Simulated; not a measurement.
Run report: C₂H₇BOSi, nudged elastic band (part 2 of 2)

C₂H₇BOSi; RKS BLYP-D4/def2-SVP. It belongs to a series of runs on one base structure; here: band between the two ends.

Geometry of the input (Å):
```
B  -0.7636  1.4962  0.3322
C  -0.1004  0.5408  1.3591
Si 0.8540  -0.5093  0.0908
C  0.0362  -1.1967  -1.4178
O  0.2460  -2.0748  -0.2319
H  -1.8644  1.2591  -0.1174
H  -0.1504  2.4538  -0.0957
H  -0.7739  -0.1470  1.9060
H  0.6619  0.9896  2.0262
H  2.3343  -0.3489  0.1308
H  -1.0314  -1.0167  -1.6458
H  0.6288  -1.5014  -2.3024
```

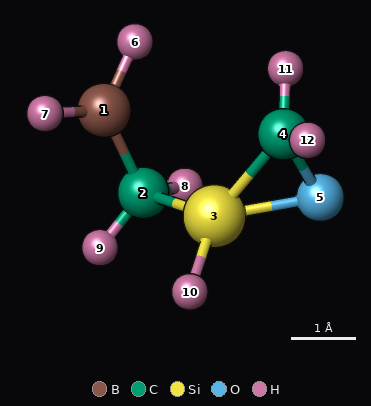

**Figure 1.** The structure as given in the input (ball-and-stick view, seen at a tilt; atoms are numbered from 1 in the order of the input).

The last band as extended XYZ (Å, eV, eV/Å):
```
12
Properties=species:S:1:pos:R:3:forces:R:3 image=0 energy=-12780.04745
B    -0.7636    1.4962    0.3322   -0.0039  -0.0073   0.0139
C    -0.1004    0.5408    1.3591    0.0026  -0.0021  -0.0136
Si    0.8540   -0.5093    0.0908    0.0016   0.0111   0.0060
C     0.0362   -1.1967   -1.4178    0.0009   0.0083  -0.0085
O     0.2460   -2.0748   -0.2319   -0.0028  -0.0150   0.0044
H    -1.8644    1.2591   -0.1174   -0.0012  -0.0008  -0.0010
H    -0.1504    2.4538   -0.0957    0.0041   0.0083  -0.0060
H    -0.7739   -0.1470    1.9060   -0.0004   0.0001   0.0014
H     0.6619    0.9896    2.0262    0.0003   0.0017   0.0011
H     2.3343   -0.3489    0.1308   -0.0007  -0.0018   0.0018
H    -1.0314   -1.0167   -1.6458    0.0009  -0.0017   0.0002
H     0.6288   -1.5014   -2.3024   -0.0015  -0.0010   0.0002
12
Properties=species:S:1:pos:R:3:forces:R:3 image=1 energy=-12780.00791
B    -0.8441    1.5078    0.3731    0.0209  -0.0087   0.0090
C    -0.1637    0.4932    1.3365   -0.0056   0.0142  -0.0060
Si    0.8543   -0.5272    0.0990   -0.0130   0.0085  -0.0052
C     0.1435   -1.1908   -1.4670   -0.0058  -0.0034   0.0084
O     0.3279   -2.1050   -0.2964   -0.0203   0.0145   0.0101
H    -2.0323    1.4634    0.1344    0.0128  -0.0795  -0.0877
H    -0.1697    2.3386   -0.2034    0.0054   0.0607   0.0655
H    -0.8362   -0.1674    1.9161    0.0081  -0.0001   0.0022
H     0.6037    0.9545    1.9916    0.0292  -0.0003   0.0225
H     2.3263   -0.3263    0.2249   -0.0067   0.0086  -0.0209
H    -0.9190   -1.0491   -1.7429   -0.0161   0.0007  -0.0057
H     0.7863   -1.4468   -2.3319   -0.0088  -0.0151   0.0080
12
Properties=species:S:1:pos:R:3:forces:R:3 image=2 energy=-12779.92839
B    -0.9248    1.5404    0.4056    0.0164  -0.0012   0.0100
C    -0.2243    0.4487    1.2755   -0.0111   0.0102   0.0057
Si    0.8805   -0.5450    0.1000   -0.0178   0.0071  -0.0111
C     0.2555   -1.2059   -1.4976   -0.0040  -0.0084   0.0069
O     0.4092   -2.1322   -0.3266   -0.0256   0.0133   0.0100
H    -2.1288    1.6902    0.4023   -0.0254  -0.0918  -0.1035
H    -0.2553    2.2643   -0.3056    0.0285   0.0870   0.0921
H    -0.9006   -0.2084    1.8561    0.0172   0.0110   0.0144
H     0.4975    0.9394    1.9662    0.0480  -0.0022   0.0119
H     2.3416   -0.3211    0.3101   -0.0117   0.0091  -0.0259
H    -0.8000   -1.0760   -1.8077   -0.0122  -0.0074  -0.0182
H     0.9264   -1.4496   -2.3441   -0.0022  -0.0269   0.0075
12
Properties=species:S:1:pos:R:3:forces:R:3 image=3 energy=-12779.84590
B    -0.9919    1.5540    0.4175    0.0001   0.0086   0.0094
C    -0.2736    0.4103    1.2134   -0.0021   0.0076   0.0056
Si    0.9157   -0.5548    0.1095   -0.0176   0.0001  -0.0148
C     0.3582   -1.2075   -1.5129    0.0032  -0.0135   0.0038
O     0.4827   -2.1461   -0.3457   -0.0203   0.0069   0.0049
H    -2.1333    1.8836    0.6667   -0.0522  -0.0665  -0.0635
H    -0.4003    2.1578   -0.4563    0.0418   0.0907   0.0826
H    -0.9637   -0.2526    1.7730    0.0134   0.0084   0.0317
H     0.3595    0.9354    1.9710    0.0356   0.0044  -0.0149
H     2.3640   -0.3164    0.3912   -0.0092   0.0021  -0.0209
H    -0.6902   -1.0771   -1.8488   -0.0002  -0.0127  -0.0261
H     1.0499   -1.4418   -2.3445    0.0076  -0.0362   0.0022
12
Properties=species:S:1:pos:R:3:forces:R:3 image=4 energy=-12779.78307
B    -1.0440    1.5525    0.4163   -0.0062   0.0108   0.0078
C    -0.2982    0.3935    1.1749   -0.0029   0.0039  -0.0021
Si    0.9510   -0.5457    0.1246   -0.0118  -0.0040  -0.0165
C     0.4465   -1.1891   -1.5174    0.0089  -0.0148   0.0028
O     0.5461   -2.1387   -0.3564   -0.0115   0.0052   0.0014
H    -2.0593    2.0347    0.8765   -0.0419  -0.0344  -0.0104
H    -0.6140    2.0107   -0.6242    0.0265   0.0737   0.0465
H    -1.0239   -0.2960    1.6595    0.0055   0.0049   0.0311
H     0.2214    0.8927    2.0313    0.0131   0.0102  -0.0164
H     2.3870   -0.2995    0.4609   -0.0030  -0.0022  -0.0145
H    -0.5943   -1.0583   -1.8774    0.0099  -0.0132  -0.0268
H     1.1587   -1.4121   -2.3344    0.0134  -0.0400  -0.0028
12
Properties=species:S:1:pos:R:3:forces:R:3 image=5 energy=-12779.76547
B    -1.0863    1.5403    0.4174   -0.0067   0.0131   0.0082
C    -0.3009    0.3989    1.1660    0.0008   0.0068  -0.0061
Si    0.9847   -0.5169    0.1416   -0.0001   0.0028  -0.0139
C     0.5201   -1.1527   -1.5154    0.0119  -0.0111   0.0036
O     0.5994   -2.1103   -0.3597   -0.0033   0.0093   0.0049
H    -1.9537    2.1602    1.0001    0.0053   0.0141   0.0292
H    -0.8647    1.8199   -0.7441   -0.0313   0.0197   0.0070
H    -1.0747   -0.3355    1.5023   -0.0034   0.0043  -0.0104
H     0.1035    0.7993    2.1243   -0.0116  -0.0108   0.0102
H     2.4099   -0.2694    0.5180    0.0071   0.0001  -0.0085
H    -0.5127   -1.0247   -1.8986    0.0165  -0.0084  -0.0203
H     1.2524   -1.3643   -2.3177    0.0148  -0.0399  -0.0039
12
Properties=species:S:1:pos:R:3:forces:R:3 image=6 energy=-12779.81451
B    -1.1280    1.5143    0.4334   -0.0040   0.0090   0.0132
C    -0.3178    0.3967    1.1768   -0.0042   0.0060  -0.0153
Si    1.0045   -0.4799    0.1590    0.0042   0.0102  -0.0113
C     0.5913   -1.1006   -1.5177    0.0137  -0.0061   0.0081
O     0.6499   -2.0713   -0.3715    0.0008   0.0156   0.0089
H    -1.7786    2.3300    1.0538    0.0501   0.0588   0.0349
H    -1.1651    1.5535   -0.7796   -0.0838  -0.0281  -0.0024
H    -1.1109   -0.3854    1.3252   -0.0013  -0.0007  -0.0451
H     0.0008    0.6850    2.1994   -0.0201  -0.0310   0.0297
H     2.4136   -0.2253    0.5839    0.0110   0.0073  -0.0014
H    -0.4314   -0.9788   -1.9275    0.0173  -0.0057  -0.0167
H     1.3488   -1.2934   -2.3012    0.0163  -0.0353  -0.0025
12
Properties=species:S:1:pos:R:3:forces:R:3 image=7 energy=-12779.88361
B    -1.1668    1.4711    0.4424    0.0004  -0.0033   0.0141
C    -0.3908    0.3461    1.1991   -0.0216  -0.0025  -0.0192
Si    0.9941   -0.4414    0.1777   -0.0027   0.0146  -0.0066
C     0.6563   -1.0312   -1.5276    0.0082  -0.0019   0.0021
O     0.6978   -2.0259   -0.4029    0.0035   0.0151   0.0050
H    -1.5321    2.4879    0.9947    0.0801   0.0602   0.0044
H    -1.4456    1.3221   -0.7297   -0.0881  -0.0272   0.0173
H    -1.1201   -0.5024    1.2398    0.0013  -0.0202  -0.0216
H    -0.0859    0.5908    2.2349   -0.0145  -0.0217   0.0206
H     2.3788   -0.1636    0.6614   -0.0020   0.0182   0.0057
H    -0.3541   -0.9199   -1.9685    0.0174  -0.0094  -0.0191
H     1.4455   -1.1888   -2.2872    0.0180  -0.0218  -0.0027
12
Properties=species:S:1:pos:R:3:forces:R:3 image=8 energy=-12779.95688
B    -1.1907    1.4009    0.4332    0.0087  -0.0275   0.0138
C    -0.4886    0.2630    1.2315   -0.0180   0.0188  -0.0169
Si    0.9645   -0.4003    0.2016   -0.0072   0.0192   0.0055
C     0.7096   -0.9393   -1.5378   -0.0026   0.0037  -0.0116
O     0.7404   -1.9681   -0.4486    0.0046   0.0093  -0.0005
H    -1.2448    2.5415    0.8436    0.1000   0.0366  -0.0241
H    -1.6853    1.1538   -0.6470   -0.0825  -0.0179   0.0278
H    -1.1370   -0.6411    1.2422   -0.0168  -0.0410   0.0050
H    -0.1615    0.5144    2.2588   -0.0096  -0.0120   0.0092
H     2.3216   -0.0918    0.7393   -0.0136   0.0227   0.0088
H    -0.2857   -0.8429   -2.0145    0.0203  -0.0088  -0.0167
H     1.5344   -1.0452   -2.2682    0.0166  -0.0030  -0.0004
12
Properties=species:S:1:pos:R:3:forces:R:3 image=9 energy=-12780.02011
B    -1.1957    1.3011    0.4062    0.0079  -0.0258   0.0100
C    -0.5755    0.1711    1.2722   -0.0088   0.0173  -0.0155
Si    0.9262   -0.3709    0.2342   -0.0086   0.0082   0.0060
C     0.7481   -0.8234   -1.5445   -0.0023   0.0057  -0.0063
O     0.7770   -1.9033   -0.5123    0.0047   0.0057  -0.0045
H    -0.9698    2.4711    0.6397    0.0709   0.0018  -0.0324
H    -1.8709    1.0230   -0.5622   -0.0527  -0.0048   0.0243
H    -1.1823   -0.7561    1.3066   -0.0195  -0.0271   0.0162
H    -0.2192    0.4598    2.2801   -0.0017  -0.0009   0.0049
H     2.2571   -0.0312    0.8135   -0.0114   0.0134   0.0077
H    -0.2278   -0.7408   -2.0606    0.0112  -0.0033  -0.0112
H     1.6096   -0.8556   -2.2390    0.0102   0.0098   0.0010
12
Properties=species:S:1:pos:R:3:forces:R:3 image=10 energy=-12780.04751
B    -0.7741    1.4932    0.3358    0.0040  -0.0013   0.0053
C    -0.0982    0.5405    1.3573   -0.0051   0.0014  -0.0048
Si    0.8576   -0.5089    0.0900   -0.0036  -0.0037  -0.0038
C     0.0427   -1.1934   -1.4215    0.0006  -0.0031   0.0124
O     0.2478   -2.0737   -0.2346    0.0017   0.0084  -0.0067
H    -0.1720    2.4588   -0.0914   -0.0009  -0.0020  -0.0009
H    -1.8743    1.2468   -0.1105    0.0007  -0.0003   0.0000
H    -0.7657   -0.1504    1.9078    0.0016   0.0009   0.0003
H     0.6632    0.9950    2.0217    0.0009   0.0010   0.0005
H     2.3382   -0.3513    0.1354   -0.0020  -0.0011   0.0003
H    -1.0243   -1.0118   -1.6512    0.0020  -0.0006  -0.0019
H     0.6360   -1.5000   -2.3048    0.0000   0.0003  -0.0007
```

Summary:

- outcome: converged
- highest image above the start: 0.282 eV
- highest image above the end: 0.282 eV
- wall time: 12 min (CPU time 23 min)
- peak memory: 0.15 GiB

Remarks:

Whether the highest image is a saddle point, and of what order, was not checked.

Hardware: 2 threads of Arm Neoverse V1. The host was shared with other jobs. The program was a development build.
